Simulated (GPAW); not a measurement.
## Ti2COS MXene monolayer: work function by functional and basis

Wanted: work functions and dipole of Ti2COS MXene monolayer, with the cost of each level.

Calculated with GPAW 26.7.0; GPAW, PAW setups; layer in a repeated cell with vacuum, relaxation of atoms and in-plane cell, in the first sound run; inputs show where later runs differ.

**1. Starting point**

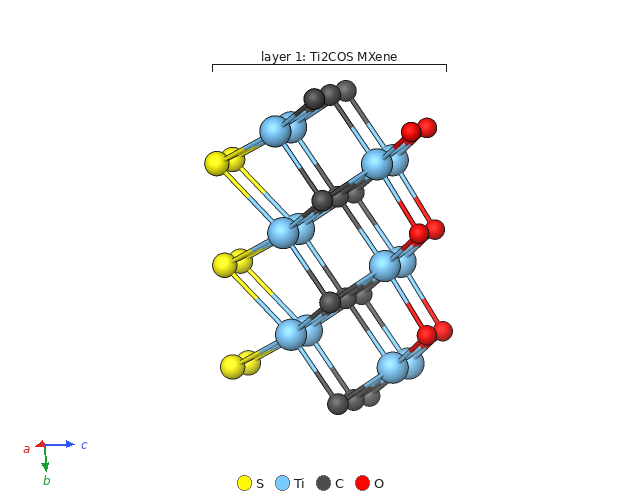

The starting structure, seen from the side, with the c axis across the page (sulfur yellow, titanium blue, carbon dark grey, oxygen red). 2×3×1 cells are drawn. Some periodic images of atoms are drawn too.

The cell holds 5 atoms: 1 S, 2 Ti, 1 C and 1 O. Cell: a = 3.100 Å, b = 3.100 Å, c = 19.276 Å, α = 90.0°, β = 90.0°, γ = 120.0°. Vacuum lies along c.

**2. Relaxation**

Forces are removed first; all later runs use this geometry.

File run.py:

```python
import json
import numpy as np
from ase import Atoms
from ase.filters import FrechetCellFilter
from ase.optimize import BFGS
from gpaw import GPAW, PW

slab = Atoms(
    ['S', 'Ti', 'C', 'Ti', 'O'],
    positions=[
        [-0.00000, 1.78992, 7.00000],
        [1.55012, 0.89496, 8.73097],
        [0.00000, 0.00000, 9.95425],
        [-0.00000, 1.78992, 11.17752],
        [1.55012, 0.89496, 12.27578]],
    cell=[[3.10024, 0.0, 0.0], [-1.55012, 2.68489, 0.0], [0.0, 0.0, 19.2758]],
    pbc=[True, True, True])

slab.calc = GPAW(mode=PW(600), xc='PBE', kpts={'size': (12, 12, 1), 'gamma': True},
                 occupations={'name': 'fermi-dirac', 'width': 0.05}, nbands='160%',
                 convergence={'density': 1e-05}, maxiter=200,
                 symmetry={'tolerance': 1e-3}, txt='slab.txt')
result = {}
# The in-plane cell is free; stress needs a cell that repeats along all three vectors
path = []
opt = BFGS(FrechetCellFilter(slab, mask=[1, 1, 0, 0, 0, 1]), maxstep=0.2)
opt.attach(lambda: path.append((slab.get_potential_energy(), slab.positions.tolist(), slab.get_forces().tolist())))
result['relaxed'] = bool(opt.run(fmax=0.02, steps=45))
result['path'] = path
result['cell'] = slab.cell.tolist()
print('in-plane lattice', slab.cell.cellpar().round(4)[[0, 1, 5]])
energy = slab.get_potential_energy()
fermi = slab.calc.get_fermi_level()
v = slab.calc.get_electrostatic_potential().mean((0, 1)) - fermi
n = slab.calc.get_pseudo_density().mean((0, 1))
L = slab.cell[2, 2]
z = np.arange(len(v)) * L / len(v)
low, high = slab.positions[:, 2].min(), slab.positions[:, 2].max()
below, above = np.interp([low - 4.8, high + 4.8], z, v)
slopes = [np.interp(x, z, np.gradient(v, z)) for x in (low - 4.8, high + 4.8)]
eps = np.array([[slab.calc.get_eigenvalues(k, s) for k in range(len(slab.calc.get_ibz_k_points()))]
                for s in range(slab.calc.get_number_of_spins())]) - fermi
top, bottom = eps[eps < 0].max(), eps[eps > 0].min()
dipole = slab.get_dipole_moment()[2]
print(f'energy {energy:.4f} eV, Fermi level {fermi:.4f} eV, dipole {dipole:.5f} e A')
print(f'potential 4.8 A off the faces, from the Fermi level: lower {below:.4f} eV, upper {above:.4f} eV')
print(f'slope of the potential there: lower {slopes[0]:.5f}, upper {slopes[1]:.5f} eV/A')
print(f'nearest levels on the mesh: {top:.4f} and {bottom:.4f} eV')
print('magnetic moment', round(slab.get_magnetic_moment(), 3))
result.update(energy=energy, fermi=fermi, dipole=dipole, below=below, above=above, slopes=slopes, edges=[top, bottom],
              z=z.tolist(), v=v.tolist(), n=n.tolist(), positions=slab.positions.tolist(),
              forces=slab.get_forces(apply_constraint=False).tolist(), moments=slab.get_magnetic_moments().tolist())
json.dump(result, open('result.json', 'w'))
```

Command:

```console
OMP_NUM_THREADS=1 OPENBLAS_NUM_THREADS=1 python run.py
```

The program printed:

```text
Step          Energy          fmax
BFGS:    0      -38.916601        3.435388
BFGS:    1      -39.170904        1.777795
BFGS:    2      -39.300043        0.532107
BFGS:    3      -39.306765        0.400683
BFGS:    4      -39.324069        0.240967
BFGS:    5      -39.325909        0.180102
BFGS:    6      -39.329042        0.095641
BFGS:    7      -39.330109        0.083262
BFGS:    8      -39.333995        0.088589
BFGS:    9      -39.335729        0.050461
BFGS:   10      -39.336200        0.009753
in-plane lattice [  3.0938   3.0938 120.    ]
energy -39.3318 eV, Fermi level -0.3732 eV, dipole 0.02574 e A
potential 4.8 A off the faces, from the Fermi level: lower 5.8526 eV, upper 5.7160 eV
slope of the potential there: lower 0.02908, upper 0.02948 eV/A
nearest levels on the mesh: -0.0537 and 0.0396 eV
magnetic moment 0.0
```

The job ended after 9.4 min (1 thread of AMD EPYC 7B13 (Zen 3), shared host; peak memory 0.47 GiB).

This run has no spin polarisation, although Ti can carry a moment.

Numbers from this step:

```yaml
dipole_along_the_normal: 0.02574 e·Å
levels_nearest_the_fermi_level_on_the_mesh: -0.05370, 0.03956 eV from the Fermi level
```

The electrostatic potential energy of an electron (without an applied field's), less the Fermi level, planar mean oscillates, so the rows of the table below give means over windows of 2 Å about each position, cut where the curve ends. Its maxima inside the range that stand out by 2 % of the span (Å: eV): 7.9: -4.22, 9.5: -6.59, 10.4: -5.07, 11.8: -11.9. Its minima: 7.1: -19.5, 8.7: -17.5, 9.9: -11.2, 11.3: -18.3, 12.0: -13.0.

Electrostatic potential energy of an electron (without an applied field's), less the Fermi level, planar mean against z; means over each step:

```csv
z (Å),"electrostatic potential energy of an electron (without an applied field's), less the Fermi level, planar mean (eV)"
0,5.80
2,5.84
4,5.89
6,1.01
8,-11.9
10,-8.67
12,-9.20
14,5.47
16,5.69
18,5.75
```

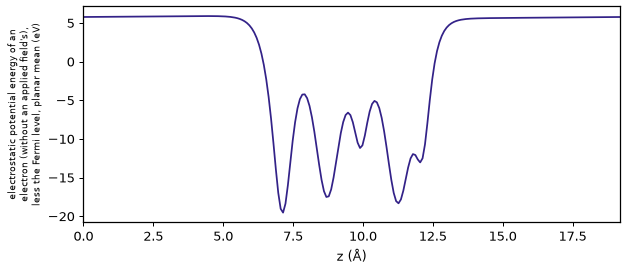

Electrostatic potential energy of an electron (without an applied field's), less the Fermi level, planar mean against z.

Table of pseudo valence density, planar mean by z:

```
z (Å)  pseudo valence density, planar mean (e/Å³)
    3                                      7.4e-6
    4                                      1.5e-4
    5                                     0.00352
    6                                      0.0877
    7                                       0.414
    8                                       0.454
    9                                        1.12
   10                                       0.518
   11                                        1.15
   12                                       0.971
   13                                      0.0920
   14                                     0.00235
   15                                      7.4e-5
```

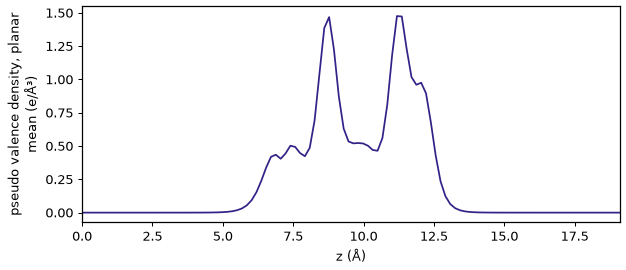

Pseudo valence density, planar mean against z.

The relaxation lowered the energy of the cell by 0.421 eV (energies extrapolated to zero smearing; the optimiser's log prints free energies). The largest force left on a free atom is 0.0098 eV/Å.

**3. Plane waves, PBE**

With the geometry fixed, the planar mean of the potential gives the vacuum level on each side.

This step: GPAW, PAW setups; slab in vacuum (GPAW 26.7.0).

The cell differs from the one that the last finished run ended in (c 19.276 → 19.012 Å).

Edit run.py of step 2 so:

```diff
@@ -3,4 +3,2 @@
 from ase import Atoms
-from ase.filters import FrechetCellFilter
-from ase.optimize import BFGS
 from gpaw import GPAW, PW
@@ -10,23 +8,16 @@
     positions=[
-        [-0.00000, 1.78992, 7.00000],
-        [1.55012, 0.89496, 8.73097],
-        [0.00000, 0.00000, 9.95425],
-        [-0.00000, 1.78992, 11.17752],
-        [1.55012, 0.89496, 12.27578]],
-    cell=[[3.10024, 0.0, 0.0], [-1.55012, 2.68489, 0.0], [0.0, 0.0, 19.2758]],
-    pbc=[True, True, True])
+        [-0.00000, 1.78620, 7.00000],
+        [1.54690, 0.89310, 8.60676],
+        [0.00000, 0.00000, 9.80316],
+        [-0.00000, 1.78620, 11.13060],
+        [1.54690, 0.89310, 12.01199]],
+    cell=[[3.09379, 0.0, 0.0], [-1.5469, 2.67931, 0.0], [0.0, 0.0, 19.012]],
+    pbc=[True, True, False])
 
-slab.calc = GPAW(mode=PW(600), xc='PBE', kpts={'size': (12, 12, 1), 'gamma': True},
+slab.calc = GPAW(mode=PW(500), xc='PBE', kpts={'size': (12, 12, 1), 'gamma': True},
                  occupations={'name': 'fermi-dirac', 'width': 0.05}, nbands='160%',
                  convergence={'density': 1e-05}, maxiter=200,
+                 poissonsolver={'dipolelayer': 'xy'},
                  symmetry={'tolerance': 1e-3}, txt='slab.txt')
 result = {}
-# The in-plane cell is free; stress needs a cell that repeats along all three vectors
-path = []
-opt = BFGS(FrechetCellFilter(slab, mask=[1, 1, 0, 0, 0, 1]), maxstep=0.2)
-opt.attach(lambda: path.append((slab.get_potential_energy(), slab.positions.tolist(), slab.get_forces().tolist())))
-result['relaxed'] = bool(opt.run(fmax=0.02, steps=45))
-result['path'] = path
-result['cell'] = slab.cell.tolist()
-print('in-plane lattice', slab.cell.cellpar().round(4)[[0, 1, 5]])
 energy = slab.get_potential_energy()
```

The program printed:

```text
energy -38.9427 eV, Fermi level -0.2911 eV, dipole 0.01719 e A
potential 4.8 A off the faces, from the Fermi level: lower 5.9667 eV, upper 5.5851 eV
slope of the potential there: lower -0.00091, upper 0.00048 eV/A
nearest levels on the mesh: -0.0539 and 0.0396 eV
magnetic moment 0.0
```

It took 46 s on 1 thread; peak memory 0.23 GiB.

Numbers from this step:

- dipole along the normal: 0.01719 e·Å
- levels nearest the Fermi level on the mesh: -0.05394, 0.03963 eV from the Fermi level
- upper work function: 5.585 eV
- lower work function: 5.967 eV

The electrostatic potential energy of an electron (without an applied field's), less the Fermi level, planar mean oscillates, so the rows of the table below give means over windows of 2 Å about each position, cut where the curve ends. Its maxima inside the range that stand out by 2 % of the span (Å: eV): 7.8: -4.20, 9.3: -6.63, 10.3: -5.13, 11.7: -11.9. Its minima: 7.0: -19.5, 8.7: -17.5, 9.8: -11.2, 11.1: -18.3, 11.9: -12.9.

Table of electrostatic potential energy of an electron (without an applied field's), less the Fermi level, planar mean by z; means over each step:

```
z (Å)  electrostatic potential energy of an electron (without an applied field's), less the Fermi level, planar mean (eV)
    0                                                                                                                5.93
    2                                                                                                                5.97
    4                                                                                                                5.95
    6                                                                                                              -0.422
    8                                                                                                               -11.5
   10                                                                                                               -8.89
   12                                                                                                               -7.99
   14                                                                                                                5.47
   16                                                                                                                5.58
   18                                                                                                                5.60
```

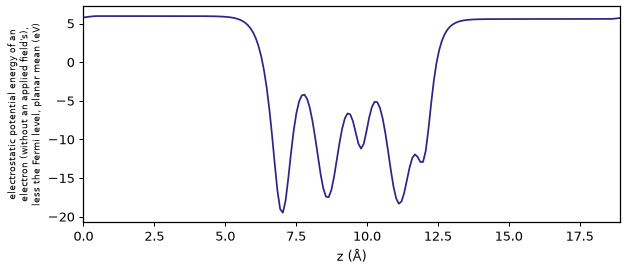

Electrostatic potential energy of an electron (without an applied field's), less the Fermi level, planar mean against z.

The pseudo valence density, planar mean by z:

```csv
z (Å),"pseudo valence density, planar mean (e/Å³)"
3,1.0e-5
4,2.2e-4
5,0.00528
6,0.127
7,0.416
8,0.518
9,0.898
10,0.505
11,1.37
12,0.950
13,0.0594
14,0.00160
15,5.3e-5
```

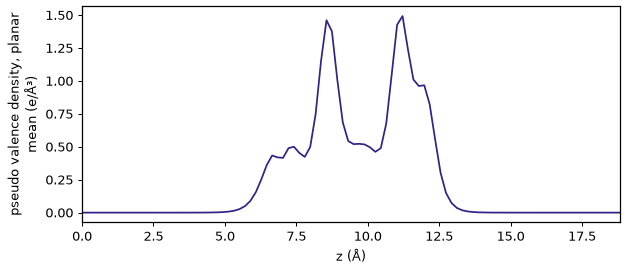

Pseudo valence density, planar mean, plotted against z.

The potential is flat to 9.1e-4 eV/Å where it is read, so the vacuum is wide enough.

**4. Self-consistent run: xc = "vdW-DF2"**

The same geometry under vdW-DF2, to see how far the functional moves the levels against the vacuum (the van der Waals functionals take revPBE setups).

Edit run.py of step 3 so:

```diff
@@ -16,3 +16,3 @@
 
-slab.calc = GPAW(mode=PW(500), xc='PBE', kpts={'size': (12, 12, 1), 'gamma': True},
+slab.calc = GPAW(mode=PW(500), xc='vdW-DF2', kpts={'size': (12, 12, 1), 'gamma': True},
                  occupations={'name': 'fermi-dirac', 'width': 0.05}, nbands='160%',
```

The program printed:

```text
energy -164.5627 eV, Fermi level -0.5543 eV, dipole 0.01145 e A
potential 4.8 A off the faces, from the Fermi level: lower 6.3176 eV, upper 6.0614 eV
slope of the potential there: lower -0.00102, upper 0.00051 eV/A
nearest levels on the mesh: -0.0335 and 0.0494 eV
magnetic moment 0.0
```

Run time: 95 s. Hardware: 1 thread; peak memory 0.37 GiB.

This step gave:

```
dipole along the normal                    : 0.01145 e·Å
levels nearest the Fermi level on the mesh : -0.03347, 0.04937 eV from the Fermi level
upper work function                        : 6.061 eV
lower work function                        : 6.318 eV
```

The electrostatic potential energy of an electron (without an applied field's), less the Fermi level, planar mean oscillates, so the rows of the table below give means over windows of 2 Å about each position, cut where the curve ends. Its maxima inside the range that stand out by 2 % of the span (Å: eV): 7.8: -4.32, 9.3: -6.68, 10.3: -5.21, 11.7: -11.8. Its minima: 7.0: -19.4, 8.7: -17.6, 9.8: -11.2, 11.1: -18.4, 11.9: -12.7.

Table of electrostatic potential energy of an electron (without an applied field's), less the Fermi level, planar mean by z; means over each step:

```csv
z (Å),"electrostatic potential energy of an electron (without an applied field's), less the Fermi level, planar mean (eV)"
0,6.29
2,6.32
4,6.30
6,-0.224
8,-11.6
10,-8.96
12,-7.82
14,5.93
16,6.06
18,6.07
```

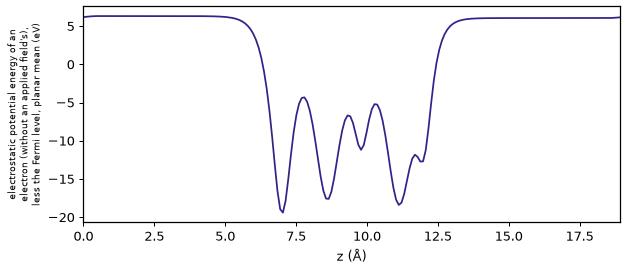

Electrostatic potential energy of an electron (without an applied field's), less the Fermi level, planar mean, plotted against z.

Table of pseudo valence density, planar mean by z:

```csv
z (Å),"pseudo valence density, planar mean (e/Å³)"
3,1.5e-5
4,2.8e-4
5,0.00596
6,0.126
7,0.417
8,0.514
9,0.898
10,0.508
11,1.37
12,0.955
13,0.0607
14,0.00186
15,7.7e-5
```

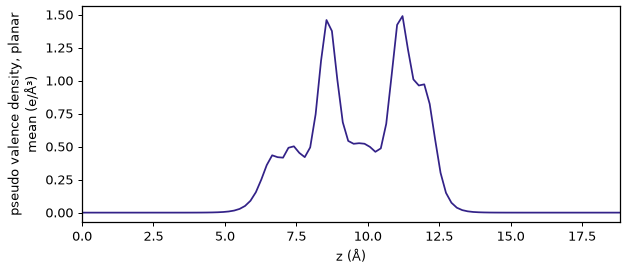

Pseudo valence density, planar mean against z.

Force by atom:

| atom | x (eV/Å) | y (eV/Å) | z (eV/Å) | size |
| --- | --- | --- | --- | --- |
| S1 | 0.000 | 0.000 | -0.530 | 0.530 |
| Ti2 | 0.000 | 0.000 | -0.088 | 0.088 |
| C3 | 0.000 | 0.000 | -0.064 | 0.064 |
| Ti4 | 0.000 | 0.000 | 0.292 | 0.292 |
| O5 | 0.000 | 0.000 | 0.682 | 0.682 |

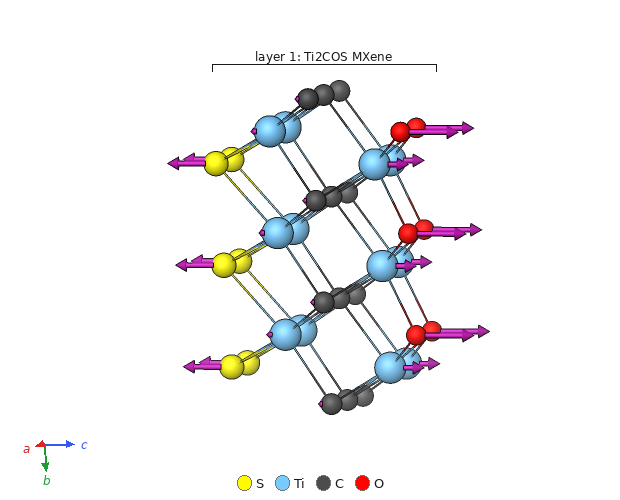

Force as arrows, the longest 0.682 eV/Å. 2×3×1 cells are drawn. Some periodic images of atoms are drawn too.

The upper face's work function is 6.061 eV, against 5.585 eV in the first plane-wave PBE run at this geometry.

**5. OptPBE vdW: xc = "optPBE-vdW"**

The same geometry under optPBE-vdW, to see how far the functional moves the levels against the vacuum (the van der Waals functionals take revPBE setups).

Edit run.py of step 4 so:

```diff
@@ -16,3 +16,3 @@
 
-slab.calc = GPAW(mode=PW(500), xc='vdW-DF2', kpts={'size': (12, 12, 1), 'gamma': True},
+slab.calc = GPAW(mode=PW(500), xc='optPBE-vdW', kpts={'size': (12, 12, 1), 'gamma': True},
                  occupations={'name': 'fermi-dirac', 'width': 0.05}, nbands='160%',
```

The program printed:

```text
energy -63.4110 eV, Fermi level -0.4550 eV, dipole 0.01548 e A
potential 4.8 A off the faces, from the Fermi level: lower 6.1808 eV, upper 5.8365 eV
slope of the potential there: lower -0.00096, upper 0.00050 eV/A
nearest levels on the mesh: -0.0454 and 0.0438 eV
magnetic moment 0.0
```

The job ended after 58 s (1 thread; peak memory 0.37 GiB).

Numbers from this step:

| Item | Value |
| --- | --- |
| dipole along the normal | 0.01548 e·Å |
| levels nearest the Fermi level on the mesh | -0.04543, 0.04382 eV from the Fermi level |
| upper work function | 5.837 eV |
| lower work function | 6.181 eV |

The electrostatic potential energy of an electron (without an applied field's), less the Fermi level, planar mean oscillates, so the rows of the table below give means over windows of 1 Å about each position, cut where the curve ends. Its maxima inside the range that stand out by 2 % of the span (Å: eV): 7.8: -4.20, 9.3: -6.60, 10.3: -5.12, 11.7: -11.8. Its minima: 7.0: -19.4, 8.7: -17.4, 9.8: -11.1, 11.1: -18.3, 11.9: -12.8.

The electrostatic potential energy of an electron (without an applied field's), less the Fermi level, planar mean by z; means over each step:

```
z (Å)  electrostatic potential energy of an electron (without an applied field's), less the Fermi level, planar mean (eV)
    0                                                                                                                6.12
    1                                                                                                                6.18
    2                                                                                                                6.18
    3                                                                                                                6.18
    4                                                                                                                6.17
    5                                                                                                                6.02
    6                                                                                                                2.80
    7                                                                                                               -13.3
    8                                                                                                               -8.33
    9                                                                                                               -11.7
   10                                                                                                               -7.94
   11                                                                                                               -14.2
   12                                                                                                               -9.11
   13                                                                                                                4.49
   14                                                                                                                5.79
   15                                                                                                                5.83
   16                                                                                                                5.84
   17                                                                                                                5.84
   18                                                                                                                5.84
```

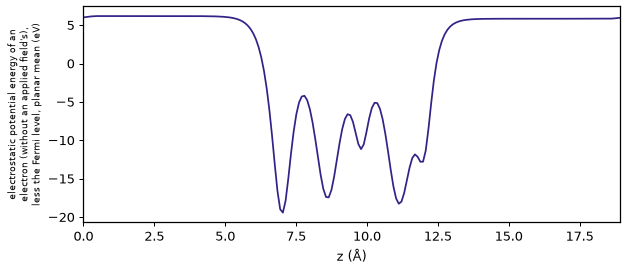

Electrostatic potential energy of an electron (without an applied field's), less the Fermi level, planar mean against z.

The upper face's work function is 5.837 eV, against 5.585 eV in the first plane-wave PBE run at this geometry.

(Continued in part 2 of 2.)

[Logs are printed without paths, hosts, clocks, repeated set-up lines and the standing remarks that a program may print on its own settings, such as how far it seeks lower states.]

[Hosts, paths, dates, database ids (printed as entryN), source tags and the programs' standing remarks are cut or masked in the printed files.]
